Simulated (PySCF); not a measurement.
AlBrF₂: frequency calculation

The run: frequency calculation of AlBrF₂. Method and program: RKS PBE0-D4/def2-TZVP, density fitting (PySCF 2.14.0).

The geometry comes from this level: PBE0-D4/def2-TZVP.

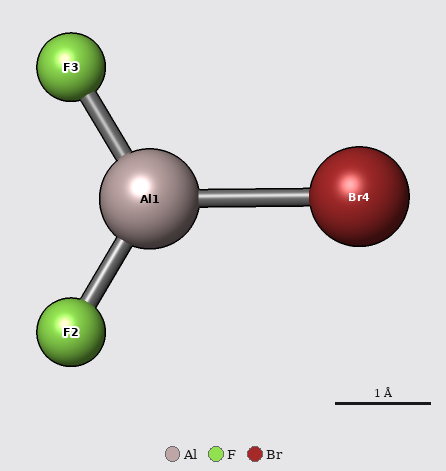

The input geometry (ball-and-stick view, seen on its broad side; atoms are numbered from 1 in the order of the input). Sticks mark near contacts. Bond lengths as drawn: Al–Br 2.22 Å and Al–F 1.63 Å.

## Input file
```python
import json, numpy as np
from pyscf import gto, scf, dft, mp, cc
EV, BOHR = 27.211386245988, 0.529177210903
mol = gto.M(atom="""
Al -0.364049 -0.040087 0.719431
F 0.302479 1.375066 1.183477
F -1.820743 -0.020443 -0.014992
Br 0.690206 -1.955279 1.081682
""", basis="def2-tzvp", charge=0, spin=0, max_memory=8670, verbose=0)
def mean_field(mol, dm=None):
    mf = dft.RKS(mol, xc="pbe0").density_fit()
    mf.conv_tol = 1e-9; mf.grids.level = 4
    mf.kernel(dm0=dm)
    if not mf.converged: mf = mf.newton().run(mf.mo_coeff, mf.mo_occ)
    assert mf.converged
    return mf
def d4(mol):
    from pyscf.dispersion.dftd4 import DFTD4Dispersion
    real = gto.M(atom=[(mol.atom_pure_symbol(i), mol.atom_coord(i)) for i in range(4)], unit='B', charge=mol.charge, spin=None, basis='def2-svp', verbose=0)
    r = DFTD4Dispersion(real, xc="pbe0", atm=True).get_dispersion(grad=True); return r["energy"], r["gradient"]
def energy_and_gradient(mol, dm=None):
    mf = mean_field(mol, dm); e, g = d4(mol)
    return mf, (mf.e_tot + e) * EV, (mf.nuc_grad_method().kernel()[:4] + g) * EV / BOHR
out = {}
from pyscf.hessian import thermo
mf = mean_field(mol); n = mol.natm; h = mf.Hessian().kernel(); x0 = mol.atom_coords()
for i in range(n):
    for a in range(3):
        g = []
        for s in (1, -1):
            x = x0.copy(); x[i, a] += s * 0.005; g.append(d4(mol.set_geom_(x, unit='B', inplace=False))[1])
        h[i, :, a, :] += (g[0] - g[1]) / 0.01
for i in range(n): h[i, i] -= h[i].sum(0)  # translational sum rule: the analytic Hessian lacks the grid's response
w = thermo.harmonic_analysis(mol, h, imaginary_freq=False)['freq_wavenumber']; r = w[w > 0] * 1.239842e-4; T = [298.15, 498.15, 698.15, 898.15]
print("Vibrations: " + " ".join(f"{a:.2f}" for a in w) + f" cm⁻¹, zero-point energy {r.sum() / 2:.6f} eV")
A = [r.sum() / 2 + 8.617333e-5 * t * np.log(1 - np.exp(-r / 8.617333e-5 / t)).sum() for t in T]
out.update(energy=(mf.e_tot + d4(mol)[0]) * EV, converged=True, hessian=(h.transpose(0, 2, 1, 3).reshape(3 * n, -1) * EV / BOHR**2).round(5).tolist(), temperatures=T, free_energy=A)
out['s2'] = mf.spin_square()[0]; out['nelec'] = mol.nelec
print(f"Total energy {out['energy']:.6f} eV, <S^2> {out['s2']:.4f}")
json.dump(out, open("out.json", "w"), default=float)
```

Hardware: 4 threads of AMD EPYC, 31 GiB of memory available, shared host.

Launched with:
```bash
OMP_NUM_THREADS=4 python run.py
```

## Log
```
Vibrations: 161.26 212.73 251.77 413.52 818.05 949.30 cm⁻¹, zero-point energy 0.173989 eV
Total energy -82069.371998 eV, <S^2> 0.0000
```

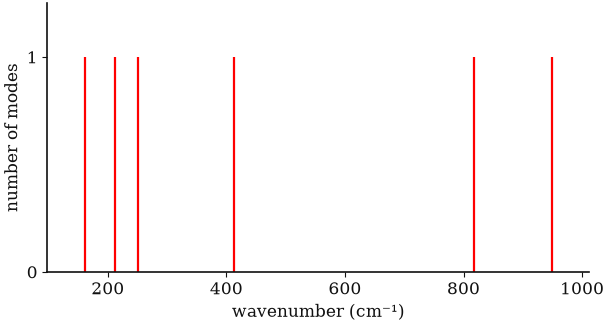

Harmonic vibrational wavenumbers from the force constants; neighbouring modes closer than 4 cm⁻¹ are counted in one stick. 6 modes from 161 to 949 cm⁻¹, none imaginary.

## Summary

| quantity | value |
| --- | --- |
| outcome | converged |
| total energy | −82069.3720 eV |
| wall time | 28 s (CPU time 92 s) |
| peak memory | 2 GiB |
